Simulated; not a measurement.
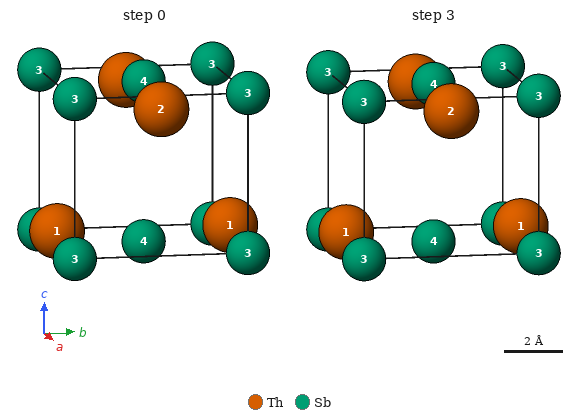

The structure of crystalline ThSb (built on the PbO type) (coarse preliminary run) before (left) and after (right) a relaxation, at one scale.

A spheres-only model of the cell of the calculation, seen slightly off an axis.

Case: volume 52.906 Å^3/atom.

Method: DFT PBE, scalar-relativistic, plane waves, PAW. (plane-wave cutoff 420 eV; k-point mesh 4 × 4 × 4; occupations gaussian; smearing width 0.05 eV; no spin polarisation; cell relaxed at fixed volume; force threshold 0.01 eV/Å; at most 40 steps)

Q: Describe what moved and what it gained.

A: After 2 accepted moves (3 points after the start) the energy has fallen by 8.8 meV per cell of the calculation. Largest force component: 0.025 eV/Å at the start, 0.00086 eV/Å at the end. The pressure goes from −1.34 to −1.99 GPa. The SCF was repeated once at an unchanged geometry on a basis and grid sized afresh for the cell, which shifted the energy by less than 0.05 meV per cell of the calculation at most. The largest moves relative to the cell, 0.026 Å, are those of Th1 and Th2. Th1 goes along −c. Sb stays in place. The drawn cell changes at constant volume: a = b 6.131 → 6.181 Å (+0.8 %), c 5.629 → 5.539 Å (−1.6 %). Near-neighbour distances that change, for instance: Th1–Sb3 3.101 → 3.121 Å. The space group stays P4/nmm (No. 129). The run took 27 s on 2 threads of Arm Neoverse V1, on a shared host, peak memory 0.54 GiB.
